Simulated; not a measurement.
# YAlRh (Pnma): from the first guess to the electronic structure, part 3 of 4

What volume does YAlRh (Pnma) take, and is it a metal or an insulator at this level? The pressure is brought towards zero step by step, and the electronic structure follows.

DFT r²SCAN, scalar-relativistic, plane waves, PAW (the target; the first runs use scalar-relativistic PBE). Earlier steps stand in the parts before.

**4. Next volume: 19.130 Å³/atom, shape and atoms relaxed**

File input.yaml:

```yaml
crystal:
  lattice:
    - [6.8806982333, 0.0, 0.0]
    - [0.0, 4.2001541038, 0.0]
    - [0.0, 0.0, 7.9430691754]
  atoms:
    - { symbol: "Y", position: [0.5357317092, 0.25, 0.8195934049] }
    - { symbol: "Y", position: [0.4642682908, 0.75, 0.1804065951] }
    - { symbol: "Y", position: [0.9642682908, 0.75, 0.3195934049] }
    - { symbol: "Y", position: [0.0357317092, 0.25, 0.6804065951] }
    - { symbol: Al, position: [0.6358263525, 0.25, 0.43979296] }
    - { symbol: Al, position: [0.3641736475, 0.75, 0.56020704] }
    - { symbol: Al, position: [0.8641736475, 0.75, 0.93979296] }
    - { symbol: Al, position: [0.1358263525, 0.25, 0.06020704] }
    - { symbol: Rh, position: [0.767236431, 0.25, 0.1200996055] }
    - { symbol: Rh, position: [0.232763569, 0.75, 0.8799003945] }
    - { symbol: Rh, position: [0.732763569, 0.75, 0.6200996055] }
    - { symbol: Rh, position: [0.267236431, 0.25, 0.3799003945] }
basis:
  ecutwfc: 500
  ecutrho_ratio: 4
kpoints:
  mp_grid: { grid: [6, 8, 4] }
hamiltonian:
  xc: r2scan
scf:
  occupations: { method: gaussian, width: 0.05 }
output:
  forces: true
  stress: true
  eigenvalues: true
relax:
  f_tol: 0.01
  max_steps: 40
  cell: { stress_tol: 0.1, fix: [volume] }
```

Command:

```
> dft run input.yaml --threads 4 --pin off --max-ram 10240MiB --backend cpu --events-out ev --progress --plain --runs-dir out
```

The log of the run (excerpt; [...] marks lines left out):

```text
Warning: RAYON_NUM_THREADS=4 ignored (pool sized by the plan → 4); use --threads N
[...]
Pseudopotentials: kind: paw
Pseudopotential: Y, paw, valence charge 11, recommended cutoff 500 eV (meta_gga), Y.paw
Pseudopotential: Al, paw, valence charge 3, recommended cutoff 500 eV (meta_gga), Al.paw
Pseudopotential: Rh, paw, valence charge 17, recommended cutoff 500 eV (meta_gga), Rh.paw
Functional definition: r2SCAN
[...]
Crystal: 12 atoms, lattice volume = 229.555 Å³
[...]
    - { symbol: Al, position: [0.8648237559944645, 0.7499999999999999, 0.9402448227719922] }
    - { symbol: Al, position: [0.1351762440055355, 0.25, 0.059755177228007744] }
    - { symbol: Rh, position: [0.7665986450138105, 0.25, 0.120849601772783] }
    - { symbol: Rh, position: [0.23340135498618975, 0.7499999999999999, 0.879150398227217] }
    - { symbol: Rh, position: [0.7334013549861896, 0.7499999999999999, 0.6208496017727829] }
    - { symbol: Rh, position: [0.2665986450138103, 0.25, 0.37915039822721697] }
```

Run time: 2.8 min. Hardware: 4 threads of Arm Neoverse V1, shared host; peak memory 1.7 GiB.

The steps of the relaxation:

```csv
step,energy from step 1 (meV/atom),largest force component (eV/Å),pressure (GPa),volume (Å³/atom)
1,0.0,0.019,-0.40,19.130
2,0.0,0.020,-0.41,19.130
3,0.0,0.006,-0.42,19.130
4,0.0,0.006,-0.42,19.130
```

Step 1 is the start. Step 4 repeats the geometry before it on a plane-wave basis chosen anew for the final cell, which leaves the energy as it was.

In short: volume 19.130 Å³/atom, pressure -0.42 GPa, a metal on this mesh.

**5. Stepping to 19.060 Å³/atom, shape and atoms relaxed**

File input.yaml:

```yaml
crystal:
  lattice:
    - [6.869006733, 0.0, 0.0]
    - [0.0, 4.1946500524, 0.0]
    - [0.0, 0.0, 7.9378654327]
  atoms:
    - { symbol: "Y", position: [0.535899985, 0.25, 0.8200635564] }
    - { symbol: "Y", position: [0.464100015, 0.75, 0.1799364436] }
    - { symbol: "Y", position: [0.964100015, 0.75, 0.3200635564] }
    - { symbol: "Y", position: [0.035899985, 0.25, 0.6799364436] }
    - { symbol: Al, position: [0.635176244, 0.25, 0.4402448228] }
    - { symbol: Al, position: [0.364823756, 0.75, 0.5597551772] }
    - { symbol: Al, position: [0.864823756, 0.75, 0.9402448228] }
    - { symbol: Al, position: [0.135176244, 0.25, 0.0597551772] }
    - { symbol: Rh, position: [0.766598645, 0.25, 0.1208496018] }
    - { symbol: Rh, position: [0.233401355, 0.75, 0.8791503982] }
    - { symbol: Rh, position: [0.733401355, 0.75, 0.6208496018] }
    - { symbol: Rh, position: [0.266598645, 0.25, 0.3791503982] }
basis:
  ecutwfc: 500
  ecutrho_ratio: 4
kpoints:
  mp_grid: { grid: [6, 8, 4] }
hamiltonian:
  xc: r2scan
scf:
  occupations: { method: gaussian, width: 0.05 }
output:
  forces: true
  stress: true
  eigenvalues: true
relax:
  f_tol: 0.01
  max_steps: 40
  cell: { stress_tol: 0.1, fix: [volume] }
```

Command:

```
> dft run input.yaml --threads 4 --pin off --max-ram 10240MiB --backend cpu --events-out ev --progress --plain --runs-dir out
```

The log of the run (excerpt; [...] marks lines left out):

```text
Warning: RAYON_NUM_THREADS=4 ignored (pool sized by the plan → 4); use --threads N
[...]
[... 5 set-up lines as earlier in the session ...]
[...]
Crystal: 12 atoms, lattice volume = 228.714 Å³
[...]
    - { symbol: Al, position: [0.635176244, 0.25, 0.44024482280000005] }
    - { symbol: Al, position: [0.364823756, 0.75, 0.5597551772] }
    - { symbol: Al, position: [0.8648237559999999, 0.75, 0.9402448228] }
    - { symbol: Al, position: [0.135176244, 0.25, 0.0597551772] }
    - { symbol: Rh, position: [0.766598645, 0.25, 0.1208496018] }
    - { symbol: Rh, position: [0.233401355, 0.75, 0.8791503982000001] }
    - { symbol: Rh, position: [0.733401355, 0.75, 0.6208496018] }
    - { symbol: Rh, position: [0.266598645, 0.25, 0.3791503982] }
```

It took 91 s on 4 threads of Arm Neoverse V1, shared host; peak memory 1.7 GiB.

Relaxation path:

```
step  energy from step 1 (meV/atom)  largest force component (eV/Å)  pressure (GPa)  volume (Å³/atom)
   1                            0.0                           0.005            0.01            19.060
   2                            0.0                           0.005            0.01            19.060
```

Step 1 is the start. Step 2 repeats the geometry before it on a plane-wave basis chosen anew for the final cell, which leaves the energy as it was. The run keeps the 8 symmetry operations that it found, so it can't reach a distortion that breaks them.

This gives: volume 19.060 Å³/atom, pressure 0.01 GPa, no gap.

**6. The volume search in one table**

| step | level | mesh | relaxed | volume (Å³/atom) | pressure (GPa) |
| --- | --- | --- | --- | --- | --- |
| 2 | PBE | 4×6×4 | all | 19.334 | -0.15 |
| 3 | r²SCAN | 6×8×4 | shape, atoms | 19.334 | -1.58 |
| 4 | r²SCAN | 6×8×4 | shape, atoms | 19.130 | -0.42 |
| 5 | r²SCAN | 6×8×4 | shape, atoms | 19.060 | 0.01 |

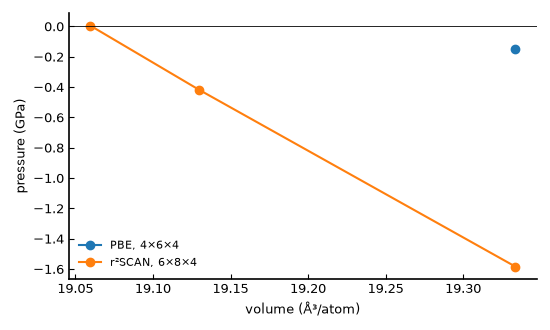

Pressure against volume, run by run.

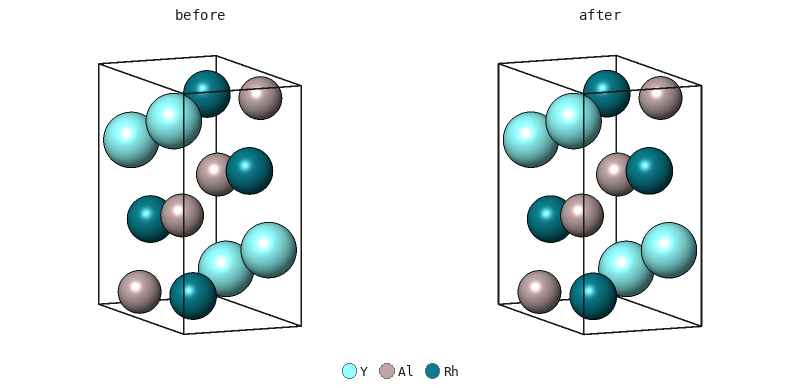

Before and after, drawn at the same scale.

How the cell compares, before and after:

| cell as typed | before | after | change |
| --- | --- | --- | --- |
| a (Å) | 6.854 | 6.869 | +0.2 % |
| b (Å) | 4.179 | 4.195 | +0.4 % |
| c (Å) | 7.929 | 7.938 | +0.1 % |
| volume (Å³/atom) | 18.922 | 19.060 | +0.7 % |
| shortest distance (Å) | 2.588 | 2.578 | -0.4 % |
| space group | Pnma | Pnma | same |

(Continued in part 4 of 4.)
